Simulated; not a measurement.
# WCl3F: from a guess to a relaxed structure, part 2 of 3

Where does this trial cell of WCl3F go when cell and atoms are let free?

DFT PBE, scalar-relativistic, plane waves, PAW.

### 4 Relaxation on the finer mesh

The end of the coarse run is made exact in the group found at a tolerance of 0.06 Å and reduced to its primitive cell.

The input, input.yaml:

```yaml
crystal:
  lattice:
    - [4.6618788318, 0.0, 0.0]
    - [0.0, 3.2953689857, 3.3067204023]
    - [0.0, -3.2953689857, 3.3067204023]
  atoms:
    - { symbol: W, position: [0.0, 0.9754378667, 0.9754378667] }
    - { symbol: Cl, position: [0.5, 0.9683797779, 0.9683797779] }
    - { symbol: Cl, position: [0.0, 0.9657632181, 0.4729707621] }
    - { symbol: Cl, position: [0.0, 0.4729707621, 0.9657632181] }
    - { symbol: F, position: [0.5, 0.5094483351, 0.5094483351] }
basis:
  ecutwfc: 420
kpoints:
  mp_grid: { grid: [8, 8, 8] }
hamiltonian:
  xc: pbe
scf:
  occupations: { method: gaussian, width: 0.1 }
output:
  forces: true
  stress: true
  eigenvalues: true
  write_density: true
  write_potential: true
  elf: true
  volumetric_format: npy
relax:
  adjacent_minimum: "off"
  f_tol: 0.01
  max_steps: 80
  cell: { stress_tol: 0.05 }
```

On the command line:

```sh
$ dft run input.yaml --threads 1 --pin off --max-ram 2560MiB --backend cpu --events-out ev --progress --plain --runs-dir out
```

The log of the run:

```text
Warning: RAYON_NUM_THREADS=1 ignored (pool sized by the plan → 1); use --threads N
Engine: dft, x86_64-unknown-linux-gnu
Pseudopotentials: kind: paw
Pseudopotential: W, paw, valence charge 14, recommended cutoff 420 eV (normal), W.paw
Pseudopotential: Cl, paw, valence charge 7, recommended cutoff 420 eV (normal), Cl.paw
Pseudopotential: F, paw, valence charge 7, recommended cutoff 420 eV (normal), F.paw
Functional definition: PBE
  parameter kappa = 0.804
  parameter beta = 0.06672455060314922
  exchange = pbe_x(kappa = kappa, mu = beta*pi^2/3)
  correlation = pbe_c(beta = beta)
Crystal: 5 atoms, lattice volume = 101.600 Å³
Basis set: ecut = 420 eV, 1939 PW (Γ), exchange–correlation on 64×64×64 points (8 copies of the dense FFT grid, shifted against one another)
Bands: 26, of which v1, the nominal top of the filled ones, is band 21 counted from 1 (20 counted from 0)
Symmetry: 4 space group operations
Space group: Amm2 (ITA 38), of the structure as read, at distance tolerance 4.7e-5 Å
k-points: 105 of 512 (time reversal used)
Non-local potential: W, projectors of the file, l = 0: 3, l = 1: 2, l = 2: 2, l = 3: 1
Non-local potential: Cl, projectors of the file, l = 0: 2, l = 1: 2, l = 2: 2
Non-local potential: F, projectors of the file, l = 0: 2, l = 1: 2, l = 2: 1
PAW form: soft (Blöchl's): semilocal exchange-correlation on the pseudo side does not see the compensation charge
PAW one-centre angular grid: W, 590 points (default); XC on 64 Gauss nodes
PAW one-centre angular grid: Cl, 110 points (default); XC on 64 Gauss nodes
PAW one-centre angular grid: F, 110 points (default); XC on 64 Gauss nodes
Initial density: superposition of atomic densities (neutral atoms: chi_scale 0, normalization atom), corrected by the library's trained network
Initial wavefunctions: pseudopotential atomic-orbital guess
Functional: x = pbe(κ = 0.804, μ = 0.2195149727645171), c = pbe(β = 0.06672455060314922)
SCF iter   1: F=—  HF=-14430.831094 eV  |F-HF|=—  |Δ(HF+E_count)|=         —  Δρ=9.03e-3  dr2=1.10e-1  ethr=1.77e-3  ⟨swp⟩=6.3  Hψ=13492  notcnv=0
preconditioner: auto → Resta (q_TF=auto, 2.355 Å⁻¹)  ε∞=6.2  [insulator: Δε(μ)=0.171 eV  Ē_g=9.430 eV  σ=0.100 eV  W_gap=0.50  n_scr=26 (ndim 8)  ℏωp=21.5 eV  f_vac=0.054  D(μ)=0.69/eV (n_scr^D=0)  ε∞_Penn≈6.2]
SCF iter   2: F=—  HF=-14430.858066 eV  |F-HF|=—  |Δ(HF+E_count)|=   2.70e-2  Δρ=3.06e-2  dr2=1.30e0  ethr=2.62e-4  ⟨swp⟩=2.0  Hψ=5530  notcnv=0  defer=11  recentre
preconditioner: auto → LDOS  [metal: Δε(μ)=0.035 eV  Ē_g=9.376 eV  σ=0.100 eV  W_gap=0.19  n_scr=26 (ndim 8)  ℏωp=21.5 eV  f_vac=0.054  D(μ)=5.39/eV (n_scr^D=56)  β→1.0]
SCF iter   3: F=—  HF=-14430.823668 eV  |F-HF|=—  |Δ(HF+E_count)|=   3.44e-2  Δρ=6.54e-3  dr2=5.93e-2  ethr=2.62e-4  ⟨swp⟩=2.0  Hψ=4574  notcnv=0  defer=11
SCF iter   4: F=—  HF=-14430.815749 eV  |F-HF|=—  |Δ(HF+E_count)|=   7.92e-3  Δρ=1.69e-3  dr2=4.00e-3  ethr=1.41e-4  ⟨swp⟩=1.0  Hψ=3570  notcnv=0
SCF iter   5: F=—  HF=-14430.815161 eV  |F-HF|=—  |Δ(HF+E_count)|=   5.88e-4  Δρ=1.15e-3  dr2=2.19e-3  ethr=9.52e-6  ⟨swp⟩=2.5  Hψ=4207  notcnv=0
SCF iter   6: F=—  HF=-14430.815071 eV  |F-HF|=—  |Δ(HF+E_count)|=   9.00e-5  Δρ=6.44e-4  dr2=7.08e-4  ethr=5.21e-6  ⟨swp⟩=1.0  Hψ=2671  notcnv=0
SCF iter   7: F=—  HF=-14430.815033 eV  |F-HF|=—  |Δ(HF+E_count)|=   3.89e-5  Δρ=2.04e-4  dr2=6.64e-5  ethr=1.68e-6  ⟨swp⟩=1.0  Hψ=2671  notcnv=0
SCF iter   8: F=—  HF=-14430.815202 eV  |F-HF|=—  |Δ(HF+E_count)|=   1.70e-4  Δρ=2.23e-5  dr2=7.32e-7  ethr=1.58e-7  ⟨swp⟩=1.0  Hψ=2671  notcnv=0
SCF iter   9: F=-14430.815202 eV  HF=-14430.815202 eV  |F-HF|=6.06e-8  |Δ(HF+E_count)|=   7.44e-8  Δρ=6.57e-6  dr2=6.58e-8  ethr=2.38e-10  ⟨swp⟩=9.6  Hψ=20030  notcnv=0
SCF 1 converged in 9 iterations: F = -14430.815202 eV  dr2 = 6.58e-8
relax step   1: F+E_penalty+E_count = -14430.81520210 eV  Δ(F+E_penalty+E_count) = +0.000e0 eV  max|allowed force component| = 4.331e-2 eV/Å  Δτ_max = 0.0000 Å  P = -0.203 GPa  Ω = 101.600 Å³  (9 SCF iters, dr2 threshold 1.00e-7 eV, accepted)
Crystal: 5 atoms, lattice volume = 101.336 Å³
Basis set: ecut = 420 eV, 1935 PW (Γ), exchange–correlation on 64×64×64 points (8 copies of the dense FFT grid, shifted against one another)
Initial density: handed on by an earlier stage of this run
Initial wavefunctions: those handed on with the density
iter 1 solved again at ethr=4.01e-6 eV; its pass at ethr=3.10e-3 eV (dr2=1.68e-3 eV) is discarded
SCF iter   1: F=—  HF=-14430.816374 eV  |F-HF|=—  |Δ(HF+E_count)|=         —  Δρ=1.14e-3  dr2=1.68e-3  ethr=4.01e-6  ⟨swp⟩=2.3  Hψ=12861  notcnv=0
preconditioner: auto → LDOS  [metal: Δε(μ)=0.008 eV  Ē_g=9.454 eV  σ=0.100 eV  W_gap=0.05  n_scr=26 (ndim 8)  ℏωp=21.5 eV  f_vac=0.050  D(μ)=1.19/eV (n_scr^D=6)  β→1.0]
SCF iter   2: F=—  HF=-14430.816455 eV  |F-HF|=—  |Δ(HF+E_count)|=   8.11e-5  Δρ=1.20e-3  dr2=2.41e-3  ethr=4.00e-6  ⟨swp⟩=2.4  Hψ=4181  notcnv=0
preconditioner: auto → Kerker (q_TF=auto, 2.356 Å⁻¹)  [metal: Δε(μ)=0.008 eV  Ē_g=9.467 eV  σ=0.100 eV  W_gap=0.04  n_scr=26 (ndim 8)  ℏωp=21.5 eV  f_vac=0.050  D(μ)=0.99/eV (n_scr^D=0)  β→0.5]
SCF iter   3: F=—  HF=-14430.816274 eV  |F-HF|=—  |Δ(HF+E_count)|=   1.81e-4  Δρ=3.60e-4  dr2=1.36e-4  ethr=4.00e-6  ⟨swp⟩=1.2  Hψ=2819  notcnv=0
SCF iter   4: F=—  HF=-14430.816418 eV  |F-HF|=—  |Δ(HF+E_count)|=   1.43e-4  Δρ=1.13e-4  dr2=1.50e-5  ethr=3.23e-7  ⟨swp⟩=2.0  Hψ=3172  notcnv=0
SCF iter   5: F=—  HF=-14430.816417 eV  |F-HF|=—  |Δ(HF+E_count)|=   7.69e-7  Δρ=2.55e-5  dr2=7.74e-7  ethr=3.56e-8  ⟨swp⟩=1.4  Hψ=3023  notcnv=0
SCF iter   6: F=-14430.816417 eV  HF=-14430.816417 eV  |F-HF|=5.36e-8  |Δ(HF+E_count)|=   3.22e-8  Δρ=8.27e-6  dr2=1.09e-7  ethr=4.93e-10  ⟨swp⟩=10.1  Hψ=20158  notcnv=0
SCF 2 converged in 6 iterations: F = -14430.816417 eV  dr2 = 1.09e-7
relax step   2: F+E_penalty+E_count = -14430.81641683 eV  Δ(F+E_penalty+E_count) = -1.215e-3 eV  max|allowed force component| = 8.427e-2 eV/Å  Δτ_max = 0.0085 Å  P = +0.010 GPa  Ω = 101.336 Å³  energy of the carried Pulay correction = +2.149e-4 eV  (6 SCF iters, dr2 threshold 2.07e-7 eV, accepted)
Crystal: 5 atoms, lattice volume = 101.251 Å³
iter 1 solved again at ethr=4.10e-6 eV; its pass at ethr=3.10e-3 eV (dr2=1.72e-3 eV) is discarded
SCF iter   1: F=—  HF=-14430.817331 eV  |F-HF|=—  |Δ(HF+E_count)|=         —  Δρ=1.28e-3  dr2=1.75e-3  ethr=4.10e-6  ⟨swp⟩=2.2  Hψ=12283  notcnv=0
preconditioner: auto → LDOS  [metal: Δε(μ)=0.031 eV  Ē_g=9.462 eV  σ=0.100 eV  W_gap=0.17  n_scr=26 (ndim 8)  ℏωp=21.5 eV  f_vac=0.051  D(μ)=1.11/eV (n_scr^D=6)  β→1.0]
SCF iter   2: F=—  HF=-14430.817430 eV  |F-HF|=—  |Δ(HF+E_count)|=   9.90e-5  Δρ=1.28e-3  dr2=2.70e-3  ethr=4.10e-6  ⟨swp⟩=2.0  Hψ=4499  notcnv=0
preconditioner: auto → Kerker (q_TF=auto, 2.356 Å⁻¹)  [metal: Δε(μ)=0.010 eV  Ē_g=9.473 eV  σ=0.100 eV  W_gap=0.06  n_scr=26 (ndim 8)  ℏωp=21.5 eV  f_vac=0.052  D(μ)=0.94/eV (n_scr^D=0)  β→0.5]
SCF iter   3: F=—  HF=-14430.817130 eV  |F-HF|=—  |Δ(HF+E_count)|=   3.00e-4  Δρ=3.39e-4  dr2=1.14e-4  ethr=4.10e-6  ⟨swp⟩=2.9  Hψ=4468  notcnv=0
SCF iter   4: F=—  HF=-14430.817219 eV  |F-HF|=—  |Δ(HF+E_count)|=   8.93e-5  Δρ=1.75e-4  dr2=3.32e-5  ethr=2.72e-7  ⟨swp⟩=2.0  Hψ=3037  notcnv=0
SCF iter   5: F=—  HF=-14430.817217 eV  |F-HF|=—  |Δ(HF+E_count)|=   1.84e-6  Δρ=6.29e-5  dr2=4.18e-6  ethr=7.90e-8  ⟨swp⟩=1.0  Hψ=2730  notcnv=0
SCF iter   6: F=—  HF=-14430.817217 eV  |F-HF|=—  |Δ(HF+E_count)|=   1.35e-7  Δρ=2.09e-5  dr2=5.09e-7  ethr=9.95e-9  ⟨swp⟩=1.0  Hψ=2744  notcnv=0
SCF iter   7: F=-14430.817217 eV  HF=-14430.817217 eV  |F-HF|=4.40e-9  |Δ(HF+E_count)|=   2.61e-8  Δρ=3.35e-6  dr2=2.78e-8  ethr=1.06e-9  ⟨swp⟩=9.5  Hψ=18655  notcnv=0
SCF 3 converged in 7 iterations: F = -14430.817217 eV  dr2 = 2.78e-8
relax step   3: F+E_penalty+E_count = -14430.81721735 eV  Δ(F+E_penalty+E_count) = -8.005e-4 eV  max|allowed force component| = 1.013e-1 eV/Å  Δτ_max = 0.0139 Å  P = +0.093 GPa  Ω = 101.251 Å³  energy of the carried Pulay correction = +2.849e-4 eV  (7 SCF iters, dr2 threshold 4.44e-7 eV, accepted)
[... 13 lines left out ...]
relax step   4: F+E_penalty+E_count = -14430.81827997 eV  Δ(F+E_penalty+E_count) = -1.063e-3 eV  max|allowed force component| = 8.134e-2 eV/Å  Δτ_max = 0.0472 Å  P = +0.190 GPa  Ω = 101.216 Å³  energy of the carried Pulay correction = +3.137e-4 eV  (8 SCF iters, dr2 threshold 5.00e-7 eV, accepted)
[... 11 lines left out ...]
relax step   5: F+E_penalty+E_count = -14430.81817313 eV  Δ(F+E_penalty+E_count) = +1.068e-4 eV  max|allowed force component| = 5.275e-2 eV/Å  Δτ_max = 0.0153 Å  P = +0.109 GPa  Ω = 101.312 Å³  energy of the carried Pulay correction = +2.346e-4 eV  (7 SCF iters, dr2 threshold 4.13e-7 eV, rejected (line search))
[... 15 lines left out ...]
relax step   6: F+E_penalty+E_count = -14430.81888210 eV  Δ(F+E_penalty+E_count) = -6.021e-4 eV  max|allowed force component| = 9.529e-3 eV/Å  Δτ_max = 0.0075 Å  P = +0.094 GPa  Ω = 101.344 Å³  energy of the carried Pulay correction = +2.085e-4 eV  (11 SCF iters, accepted)
[... 11 lines left out ...]
relax step   7: F+E_penalty+E_count = -14430.81887756 eV  Δ(F+E_penalty+E_count) = +4.537e-6 eV  max|allowed force component| = 3.593e-3 eV/Å  Δτ_max = 0.0124 Å  P = -0.007 GPa  Ω = 101.489 Å³  energy of the carried Pulay correction = +9.018e-5 eV  (7 SCF iters, dr2 threshold 5.33e-8 eV, accepted)
Initial wavefunctions: pseudopotential atomic-orbital guess (no wavefunctions were taken with the density)
iter 1 solved again at ethr=6.16e-7 eV; its pass at ethr=3.10e-3 eV (dr2=2.59e-4 eV) is discarded
SCF iter   1: F=—  HF=-14430.818717 eV  |F-HF|=—  |Δ(HF+E_count)|=         —  Δρ=1.04e-5  dr2=3.46e-8  ethr=6.16e-7  ⟨swp⟩=3.0  Hψ=19883  notcnv=0
eigensolver tolerance schedule: the retry pair's looser diagonalisation over-reported the residual by 7479.39 of it (diagonalisation noise at an unbounded share of the residual, at the tolerance the schedule requests for it); recorded, not acted on — ethr = c·dr2/N_el stays at c = 1.0e-1
preconditioner: auto → Kerker (q_TF=auto, 2.355 Å⁻¹)  [metal: Δε(μ)=0.046 eV  Ē_g=9.458 eV  σ=0.100 eV  W_gap=0.24  n_scr=26 (ndim 8)  ℏωp=21.5 eV  f_vac=0.061  D(μ)=0.90/eV (n_scr^D=0)]
SCF iter   2: F=—  HF=-14430.818787 eV  |F-HF|=—  |Δ(HF+E_count)|=   7.00e-5  Δρ=5.27e-6  dr2=2.17e-8  ethr=8.24e-11  ⟨swp⟩=4.0  Hψ=7969  notcnv=0
SCF iter   3: F=—  HF=-14430.818787 eV  |F-HF|=—  |Δ(HF+E_count)|=   2.62e-9  Δρ=4.51e-6  dr2=1.47e-8  ethr=5.16e-11  ⟨swp⟩=2.0  Hψ=3038  notcnv=0
SCF iter   4: F=—  HF=-14430.818787 eV  |F-HF|=—  |Δ(HF+E_count)|=   1.04e-9  Δρ=2.26e-6  dr2=4.04e-9  ethr=3.49e-11  ⟨swp⟩=2.0  Hψ=3032  notcnv=0
SCF iter   5: F=—  HF=-14430.818787 eV  |F-HF|=—  |Δ(HF+E_count)|=   1.14e-9  Δρ=1.22e-6  dr2=1.23e-9  ethr=9.62e-12  ⟨swp⟩=1.0  Hψ=2730  notcnv=0
SCF iter   6: F=—  HF=-14430.818787 eV  |F-HF|=—  |Δ(HF+E_count)|=  6.62e-10  Δρ=3.97e-7  dr2=2.13e-10  ethr=2.94e-12  ⟨swp⟩=2.7  Hψ=4167  notcnv=0
SCF iter   7: F=—  HF=-14430.818787 eV  |F-HF|=—  |Δ(HF+E_count)|=  9.09e-11  Δρ=2.76e-7  dr2=5.01e-11  ethr=1.00e-12  ⟨swp⟩=2.2  Hψ=3517  notcnv=0
SCF iter   8: F=-14430.818787 eV  HF=-14430.818787 eV  |F-HF|=5.46e-12  |Δ(HF+E_count)|=  3.64e-12  Δρ=1.72e-7  dr2=1.27e-11  ethr=1.00e-12  ⟨swp⟩=5.7  Hψ=11520  notcnv=0
SCF 8 converged in 8 iterations: F = -14430.818787 eV  dr2 = 1.27e-11
relax step   8: F+E_penalty+E_count = -14430.81878670 eV  Δ(F+E_penalty+E_count) = +9.086e-5 eV  max|allowed force component| = 3.598e-3 eV/Å  Δτ_max = 0.0000 Å  P = -0.008 GPa  Ω = 101.489 Å³  stress off target by 2.49e-2 GPa  SCF on the basis re-selected at this cell (its energy is not comparable with the rows above)  (8 SCF iters)
basis re-selected at this cell: Δ(F+E_penalty+E_count) = +9.086e-5 eV, ΔP = -0.001 GPa vs the last step (what re-selecting the basis moved, of the pressure what is left beyond the Pulay correction that the steps carried, after the strain that the cell walked since its last selection, with what the two solves' SCF thresholds leave and, on support functions, any second-order correction that the steps lacked; it is no measure of the basis error at this ecutwfc). This SCF's stress stands 2.49e-2 GPa from its target on what of the cell is left free (relax.cell.stress_tol is 5.00e-2 GPa) and its largest allowed force component is 3.60e-3 eV/Å (relax.f_tol is 1.00e-2 eV/Å): within both
SCF converged after 8 iterations
Free energy (F): -14430.818787 eV
Harris-Foulkes:  -14430.818787 eV  (|F-HF|=5.46e-12)
Internal energy: -14430.814267 eV  (E = F + TS)
E sigma→0 (E₀):  -14430.816527 eV
Entropy (-TS):   -0.004520 eV (-0.904 meV/atom)
Fermi energy:    5.792965 eV
--- Per-component energies (eV) ---
  E_band       = -378.072292
  E_kinetic    = 1136.211337
  E_local      = -2720.366457  (includes V_loc(G=0)·N_el)
  E_nonlocal   = 160.364902
  E_hartree    = 964.527618
  E_xc         = -663.963123
  E_vxc        = -701.768781  (∫ρ·V_xc dr)
  E_paw        = -10740.693862  (= ΣΔE_a)
  E_vpaw       = -181.570720  (= ΣTr[D̂ρ^β])
  E_aug_tail   = 0.002230  (compensation charges beyond the density's cutoff)
  E_ewald      = -2566.896912
  E_smearing   = -0.004520  (= −TS)
  E_closure    = 0.000000  (closes the sum)
  Σ components = -14430.818787   (vs F -14430.818787, Δ=0.00e0)
--- Forces (eV/Å), atoms counted from 1 ---
  atom   1  W      0.00000000     0.00000000     0.00359788
  atom   2  Cl     0.00000000     0.00000000    -0.00096119
  atom   3  Cl     0.00000000     0.00010080    -0.00143397
  atom   4  Cl     0.00000000    -0.00010080    -0.00143397
  atom   5  F      0.00000000     0.00000000     0.00023186
  max |Σ_I F_I| component: 5.98e-7 eV/Å
--- Stress (GPa, compression-positive) ---
        0.002361       0.000000       0.000000
        0.000000      -0.024912       0.000000
        0.000000       0.000000      -0.001352
  P = ⅓ Tr σ = -0.0080 GPa (-0.080 kbar)
--- Band table (eV; the first three rows and the last of 105) ---
  k-point 0: bands = ["-69.7325", "-33.9998", "-33.9872", "-33.9814", "-13.1238", "-11.5641", "-10.6500", "-10.6491", "-0.1836", "-0.1681", "-0.1320", "2.3312", "2.3785", "2.3786", "2.4145", "2.4387", "2.4795", "4.0096", "4.0947", "4.1005", "5.5274", "5.5702", "5.5794", "6.0005", "6.0244", "8.9695"]
  k-point 1: bands = ["-69.7325", "-34.0005", "-33.9878", "-33.9813", "-13.1196", "-11.5225", "-10.6483", "-10.6277", "-0.4661", "-0.1433", "-0.1310", "2.0382", "2.0792", "2.1995", "2.3240", "2.4252", "2.4397", "4.0569", "4.4700", "4.4834", "5.4879", "5.5516", "5.5669", "6.0194", "6.5308", "9.3546"]
  k-point 2: bands = ["-69.7324", "-34.0025", "-33.9890", "-33.9813", "-13.1096", "-11.4276", "-10.6448", "-10.5613", "-1.1971", "-0.0714", "-0.0610", "1.5591", "1.5620", "1.8114", "2.2525", "2.4392", "2.4451", "4.0726", "5.2130", "5.2375", "5.4013", "5.5563", "5.5756", "6.0229", "7.1486", "10.7125"]
  k-point 104: bands = ["-69.7323", "-34.0084", "-33.9958", "-33.9902", "-13.0791", "-10.4125", "-10.4016", "-10.3957", "-3.0890", "-1.7263", "-1.7241", "-0.3545", "-0.3440", "-0.3318", "3.3706", "3.3827", "3.3879", "5.4161", "5.4229", "5.4356", "7.2407", "7.2729", "7.2951", "11.5949", "11.7775", "12.1850"]
--- Relaxed structure (7 steps of the walk, 6 accepted, 1 SCFs on fresh bases) ---
  F+E_penalty+E_count = -14430.81878670 eV   max|allowed force component| = 3.598e-3 eV/Å   (the final SCF, on the basis selected at the relaxed cell)
  cell:  # Å, volume = 101.4892 Å³
    - [4.657371467734553, 0.0, 0.0]
    - [0.0, 3.297610649523253, 3.3040715320185132]
    - [0.0, -3.297610649523253, 3.3040715320185132]
  atoms:
    - { symbol: W, position: [0.0, 0.9791039328027262, 0.9791039328027262] }
    - { symbol: Cl, position: [0.5, 0.9593832785263656, 0.9593832785263656] }
    - { symbol: Cl, position: [0.0, 0.9604131096365282, 0.4736644127499402] }
    - { symbol: Cl, position: [0.0, 0.4736644127499402, 0.9604131096365282] }
    - { symbol: F, position: [0.5, 0.5194352261844395, 0.5194352261844395] }
```

Run time: 4.6 min. Hardware: 1 thread of Intel Xeon Platinum 8259CL at 2.50GHz (Skylake/Cascade Lake), shared host; peak memory 0.54 GiB.

Step by step:

| step | E - E(step 1) (eV/cell) | largest force component (eV/Å) | pressure (GPa) | volume (Å³) |
| --- | --- | --- | --- | --- |
| 1 | 0.0000 | 0.0433 | -0.20 | 101.60 |
| 2 | -0.0012 | 0.0843 | 0.01 | 101.34 |
| 3 | -0.0020 | 0.1013 | 0.09 | 101.25 |
| 4 | -0.0031 | 0.0813 | 0.19 | 101.22 |
| 5 | -0.0030 | 0.0528 | 0.11 | 101.31 |
| 6 | -0.0037 | 0.0095 | 0.09 | 101.34 |
| 7 | -0.0037 | 0.0036 | -0.01 | 101.49 |
| 8 | -0.0036 | 0.0036 | -0.01 | 101.49 |

Step 1 is the start. Step 8 repeats the geometry before it on a plane-wave basis chosen anew for that cell, so its energy need not be comparable with the rows above. Step 5 was tried and not accepted.

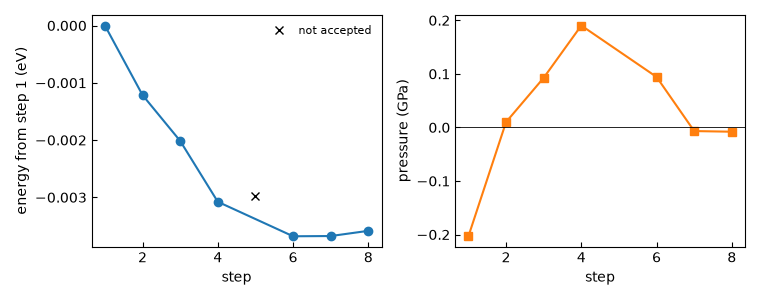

Energy and pressure along the relaxation.

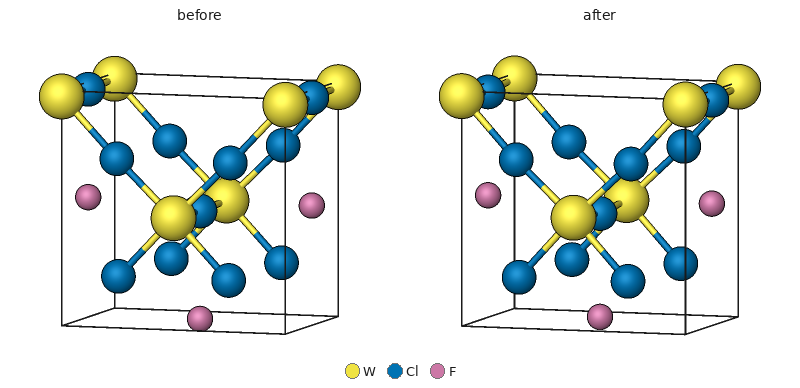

Before and after, at one scale. The change is too small to see at this scale.

Lengths and angles in the start's conventional setting:

|  | before | after | change |
| --- | --- | --- | --- |
| a (Å) | 4.662 | 4.657 | -0.1 % |
| b (Å) | 6.591 | 6.595 | +0.1 % |
| c (Å) | 6.613 | 6.608 | -0.1 % |
| volume (Å³/atom) | 20.32 | 20.30 | -0.1 % |
| shortest distance (Å) | 2.323 | 2.310 | -0.6 % |
| space group (0.01 Å) | Amm2 | Amm2 | same |

Forces and stress were held to the start's 4 operations: a distortion of lower symmetry was not tested.

The maps below are laid out on this run's own conventional cell (a, b, c = 4.657, 6.595, 6.608 Å).

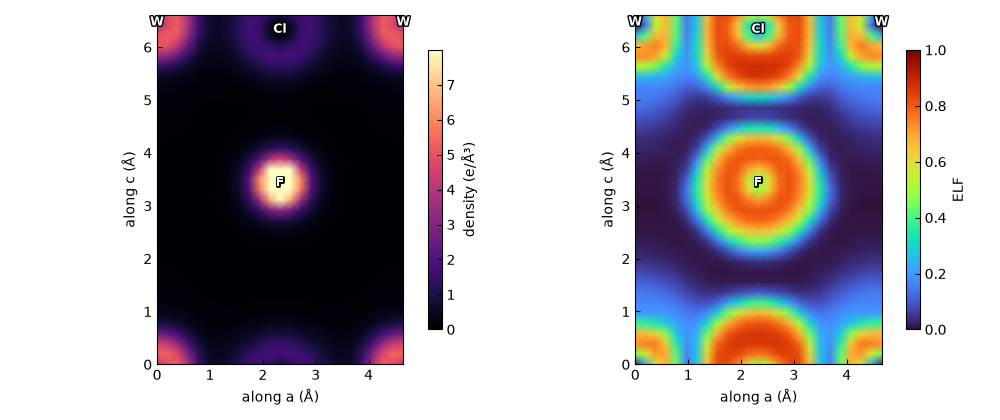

Density (left) and ELF (right) in a lattice plane of the grid's cell (edges 4.66 and 6.61 Å, at 0.000 of the third edge), which holds W and Cl and F. Only atoms in the plane are labelled; the density scale stops at 7.99 e/Å³. Both are smooth fields of the valence electrons: close to the nuclei they are not physical.

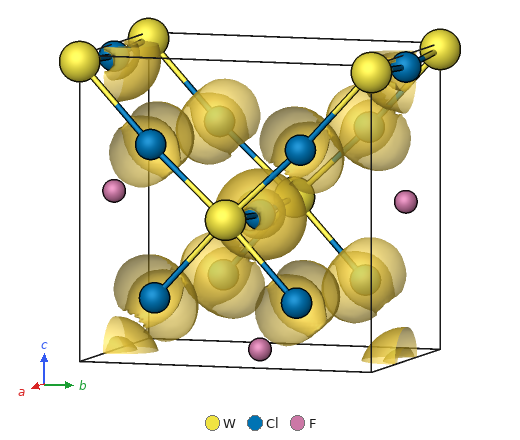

Surface of ELF = 0.83, drawn in one cell.

Maxima of ELF outside the ion cores: 0.89 in the shell around Cl, 0.8 Å from Cl; 0.89 beside Cl, off the lines to its neighbours, 0.8 Å from Cl; 0.82 in the shell around F, 0.6 Å from F.

[end of part 2 of 3]
